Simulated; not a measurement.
**Run report: LaSb$_{2}$Au, single-point calculation (part 1 of 2)**

The run: single-point calculation of LaSb$_{2}$Au (32 atoms in the cell). Method and program: DFT PBEsol, scalar-relativistic, plane waves, PAW, no spin polarisation.

The structure was built on a prototype by a generator; it need not be a known phase. It belongs to a series of runs on one base structure; here: the perfect crystal in a cell of 32 atoms.

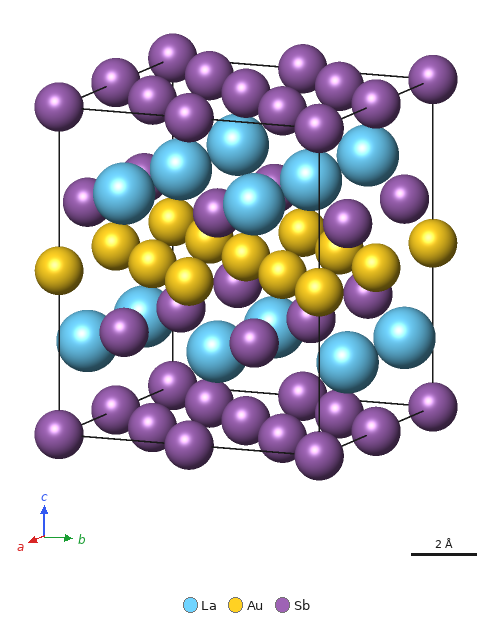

*The structure (spheres-only view of the cell of the calculation, seen slightly off an axis). An atom can appear more than once, as a periodic image.*

The input:
```yaml
crystal:
  lattice:
    - [0.0, -8.8351886371, 0.0]
    - [-8.8351886371, 0.0, 0.0]
    - [0.0, 0.0, -10.3761265831]
  atoms:
    - { symbol: La, position: [0.5, 0.25, 0.7518541165] }
    - { symbol: La, position: [1.0, 0.25, 0.7518541165] }
    - { symbol: La, position: [0.5, 0.75, 0.7518541165] }
    - { symbol: La, position: [1.0, 0.75, 0.7518541165] }
    - { symbol: La, position: [0.25, 0.0, 0.2481458835] }
    - { symbol: La, position: [0.75, 0.0, 0.2481458835] }
    - { symbol: La, position: [0.25, 0.5, 0.2481458835] }
    - { symbol: La, position: [0.75, 0.5, 0.2481458835] }
    - { symbol: Au, position: [0.5, 0.0, 0.5] }
    - { symbol: Au, position: [1.0, 0.0, 0.5] }
    - { symbol: Au, position: [0.5, 0.5, 0.5] }
    - { symbol: Au, position: [1.0, 0.5, 0.5] }
    - { symbol: Au, position: [0.25, 0.25, 0.5] }
    - { symbol: Au, position: [0.75, 0.25, 0.5] }
    - { symbol: Au, position: [0.25, 0.75, 0.5] }
    - { symbol: Au, position: [0.75, 0.75, 0.5] }
    - { symbol: Sb, position: [0.0, 0.5, 0.0] }
    - { symbol: Sb, position: [0.5, 0.5, 0.0] }
    - { symbol: Sb, position: [0.0, 1.0, 0.0] }
    - { symbol: Sb, position: [0.5, 1.0, 0.0] }
    - { symbol: Sb, position: [0.25, 0.25, 0.0] }
    - { symbol: Sb, position: [0.75, 0.25, 0.0] }
    - { symbol: Sb, position: [0.25, 0.75, 0.0] }
    - { symbol: Sb, position: [0.75, 0.75, 0.0] }
    - { symbol: Sb, position: [0.5, 0.25, 0.3280769117] }
    - { symbol: Sb, position: [1.0, 0.25, 0.3280769117] }
    - { symbol: Sb, position: [0.5, 0.75, 0.3280769117] }
    - { symbol: Sb, position: [1.0, 0.75, 0.3280769117] }
    - { symbol: Sb, position: [0.25, 0.0, 0.6719230883] }
    - { symbol: Sb, position: [0.75, 0.0, 0.6719230883] }
    - { symbol: Sb, position: [0.25, 0.5, 0.6719230883] }
    - { symbol: Sb, position: [0.75, 0.5, 0.6719230883] }
basis:
  ecutwfc: 420
  xc_grid: 2
kpoints:
  mp_grid: { grid: [3, 3, 2], shift: [0.0, 0.0, 0.5] }
hamiltonian:
  xc: pbesol
scf:
  occupations: { method: gaussian, width: 0.05 }
output:
  forces: true
  stress: true
  eigenvalues: true
  write_density: true
  write_potential: true
  elf: true
  volumetric_format: npy
```

Machine: 8 threads of Arm Neoverse V2, 24 GiB of memory available, shared host.

Launch command:
```bash
dft run input.yaml --threads 8 --pin off --max-ram 14336MiB --backend cpu --events-out ev --progress --plain --runs-dir out
```

Log:
```
Engine: dft, aarch64-unknown-linux-gnu
Pseudopotentials: kind: paw
Pseudopotential: La, paw, valence charge 11, recommended cutoff 420 eV (normal), La.paw
Pseudopotential: Au, paw, valence charge 19, recommended cutoff 420 eV (normal), Au.paw
Pseudopotential: Sb, paw, valence charge 15, recommended cutoff 420 eV (normal), Sb.paw
Functional definition: PBEsol
  exchange = pbesol_x
  correlation = pbesol_c
Crystal: 32 atoms, lattice volume = 809.966 Å³
Basis set: ecut = 420 eV, 15819 PW (Γ), exchange–correlation on 120×120×144 points (8 copies of the dense FFT grid, shifted against one another)
Bands: 288, of which v1, the nominal top of the filled ones, is band 240 counted from 1 (239 counted from 0)
Symmetry: 64 space group operations
Space group: P4/nmm (ITA 129), of the structure as read, at distance tolerance 9.3e-5 Å
k-points: 3 of 18
Non-local potential: La, projectors of the file, l = 0: 3, l = 1: 2, l = 2: 2, l = 3: 3
Non-local potential: Au, projectors of the file, l = 0: 3, l = 1: 2, l = 2: 2, l = 3: 1
Non-local potential: Sb, projectors of the file, l = 0: 2, l = 1: 2, l = 2: 2, l = 3: 2
PAW form: soft (Blöchl's): semilocal exchange-correlation on the pseudo side does not see the compensation charge
PAW frozen core: La, regenerated for the run's functional, and the local potential with it (the file was generated under x = pbe(κ = 0.804, μ = 0.2195149727645171), c = pbe(β = 0.06672455060314922))
PAW frozen core: Au, regenerated for the run's functional, and the local potential with it (the file was generated under x = pbe(κ = 0.804, μ = 0.2195149727645171), c = pbe(β = 0.06672455060314922))
PAW frozen core: Sb, regenerated for the run's functional, and the local potential with it (the file was generated under x = pbe(κ = 0.804, μ = 0.2195149727645171), c = pbe(β = 0.06672455060314922))
PAW one-centre angular grid: La, 590 points (default); XC on 64 Gauss nodes
PAW one-centre angular grid: Au, 590 points (default); XC on 64 Gauss nodes
PAW one-centre angular grid: Sb, 590 points (default); XC on 64 Gauss nodes
Initial density: superposition of atomic densities (neutral atoms: chi_scale 0, normalization atom), corrected by the library's trained network
Initial wavefunctions: pseudopotential atomic-orbital guess
Functional: x = pbesol(κ = 0.804, μ = 0.12345679012345678), c = pbesol(β = 0.046)
SCF iter   1: F=—  HF=-255902.191930 eV  |F-HF|=—  |Δ(HF+E_count)|=         —  Δρ=4.44e-3  dr2=2.02e-1  ethr=1.77e-3  ⟨swp⟩=7.7  Hψ=3444  notcnv=0
preconditioner: auto → Resta (q_TF=auto, 2.500 Å⁻¹)  ε∞=6.4  [insulator: Δε(μ)=0.145 eV  Ē_g=8.678 eV  σ=0.050 eV  W_gap=0.60  n_scr=212 (ndim 8)  ℏωp=20.2 eV  f_vac=0.000  D(μ)=12.15/eV (n_scr^D=64)  ε∞_Penn≈6.4]
SCF iter   2: F=—  HF=-255902.168782 eV  |F-HF|=—  |Δ(HF+E_count)|=   2.31e-2  Δρ=1.97e-3  dr2=2.38e-2  ethr=4.20e-5  ⟨swp⟩=2.3  Hψ=1736  notcnv=0  defer=5
SCF iter   3: F=—  HF=-255902.166655 eV  |F-HF|=—  |Δ(HF+E_count)|=   2.13e-3  Δρ=1.02e-3  dr2=6.07e-3  ethr=4.96e-6  ⟨swp⟩=2.0  Hψ=837  notcnv=0  defer=5
SCF iter   4: F=—  HF=-255902.166783 eV  |F-HF|=—  |Δ(HF+E_count)|=   1.28e-4  Δρ=1.50e-4  dr2=1.90e-4  ethr=1.26e-6  ⟨swp⟩=2.0  Hψ=1304  notcnv=0  defer=5
SCF iter   5: F=—  HF=-255902.166637 eV  |F-HF|=—  |Δ(HF+E_count)|=   1.47e-4  Δρ=4.90e-5  dr2=2.53e-5  ethr=3.95e-8  ⟨swp⟩=2.7  Hψ=1466  notcnv=0  defer=5
SCF iter   6: F=—  HF=-255902.166612 eV  |F-HF|=—  |Δ(HF+E_count)|=   2.42e-5  Δρ=1.33e-5  dr2=1.39e-6  ethr=5.28e-9  ⟨swp⟩=2.3  Hψ=1307  notcnv=0  defer=5
SCF iter   7: F=—  HF=-255902.166612 eV  |F-HF|=—  |Δ(HF+E_count)|=   6.80e-8  Δρ=3.77e-6  dr2=1.15e-7  ethr=2.90e-10  ⟨swp⟩=3.0  Hψ=1523  notcnv=0  defer=5
SCF iter   8: F=-255902.166612 eV  HF=-255902.166612 eV  |F-HF|=2.79e-9  |Δ(HF+E_count)|=   1.44e-8  Δρ=1.05e-6  dr2=1.12e-8  ethr=2.08e-11  ⟨swp⟩=16.7  Hψ=7036  notcnv=0
SCF 1 converged in 8 iterations: F = -255902.166612 eV  dr2 = 1.12e-8
  greatest PAW one-centre occupation: 1.001 electrons in one spin orbital (limit 2), on the Au atom at site 15 (counted from 0), in its partial waves of l = 0
```

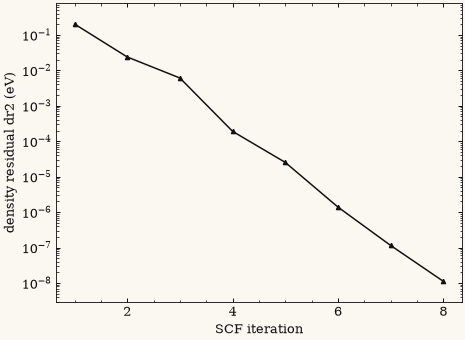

*Convergence of the self-consistent field: density residual dr2 against the SCF iteration.*

The residual falls at every step.

```
SCF converged after 8 iterations
Free energy (F): -255902.166612 eV
Harris-Foulkes:  -255902.166612 eV  (|F-HF|=2.79e-9)
Internal energy: -255902.151312 eV  (E = F + TS)
E sigma→0 (E₀):  -255902.158962 eV
Entropy (-TS):   -0.015300 eV (-0.478 meV/atom)
Fermi energy:    13.422665 eV
--- Per-component energies (eV) ---
  E_band       = -4705.434943
  E_kinetic    = 9721.625266
  E_local      = -53283.169060  (includes V_loc(G=0)·N_el)
  E_nonlocal   = 7233.068248
  E_hartree    = 23968.841004
  E_xc         = -5138.085986
  E_vxc        = -4946.630588  (∫ρ·V_xc dr)
  E_paw        = -191169.443380  (= ΣΔE_a)
  E_vpaw       = -11368.034492  (= ΣTr[D̂ρ^β])
  E_aug_tail   = 0.011128  (compensation charges beyond the density's cutoff)
  E_ewald      = -47244.140152
  E_core_change = 9.141621  (= ΣΔE_core)
  E_smearing   = -0.015300  (= −TS)
  E_closure    = 0.000000  (closes the sum)
  Σ components = -255902.166612   (vs F -255902.166612, Δ=0.00e0)
--- Forces (eV/Å), atoms counted from 1 ---
  atom   1  La    -0.00000000     0.00000000     0.02561207
  atom   2  La     0.00000000     0.00000000     0.02561207
  atom   3  La    -0.00000000     0.00000000     0.02561207
  atom   4  La    -0.00000000    -0.00000000     0.02561207
  atom   5  La     0.00000000    -0.00000000    -0.02561207
  atom   6  La    -0.00000000     0.00000000    -0.02561207
  atom   7  La     0.00000000    -0.00000000    -0.02561207
  atom   8  La    -0.00000000     0.00000000    -0.02561207
  atom   9  Au    -0.00000000    -0.00000000     0.00000000
  atom  10  Au     0.00000000    -0.00000000     0.00000000
  atom  11  Au    -0.00000000    -0.00000000    -0.00000000
  atom  12  Au     0.00000000     0.00000000     0.00000000
  atom  13  Au    -0.00000000     0.00000000     0.00000000
  atom  14  Au     0.00000000    -0.00000000     0.00000000
  atom  15  Au     0.00000000     0.00000000    -0.00000000
  atom  16  Au    -0.00000000    -0.00000000     0.00000000
  atom  17  Sb     0.00000000    -0.00000000    -0.00000000
  atom  18  Sb    -0.00000000     0.00000000    -0.00000000
  atom  19  Sb     0.00000000    -0.00000000     0.00000000
  atom  20  Sb    -0.00000000     0.00000000    -0.00000000
  atom  21  Sb     0.00000000    -0.00000000    -0.00000000
  atom  22  Sb     0.00000000     0.00000000    -0.00000000
  atom  23  Sb    -0.00000000    -0.00000000    -0.00000000
  atom  24  Sb     0.00000000     0.00000000    -0.00000000
  atom  25  Sb     0.00000000     0.00000000     0.00182175
  atom  26  Sb    -0.00000000     0.00000000     0.00182175
  atom  27  Sb     0.00000000    -0.00000000     0.00182175
  atom  28  Sb    -0.00000000    -0.00000000     0.00182175
  atom  29  Sb    -0.00000000    -0.00000000    -0.00182175
  atom  30  Sb    -0.00000000     0.00000000    -0.00182175
  atom  31  Sb    -0.00000000    -0.00000000    -0.00182175
  atom  32  Sb     0.00000000     0.00000000    -0.00182175
  max |Σ_I F_I| component: 3.53e-17 eV/Å
--- Stress (GPa, compression-positive) ---
       -0.091067       0.000000       0.000000
        0.000000      -0.091067      -0.000000
        0.000000      -0.000000       0.273856
  P = ⅓ Tr σ = 0.0306 GPa (0.306 kbar)
--- Band table (eV) ---
```

The PBEsol single point behind this (32 atoms in its input) needed 9.9 s of wall time on 8 threads of Arm Neoverse V2. The machine was shared, and the program was a development build.
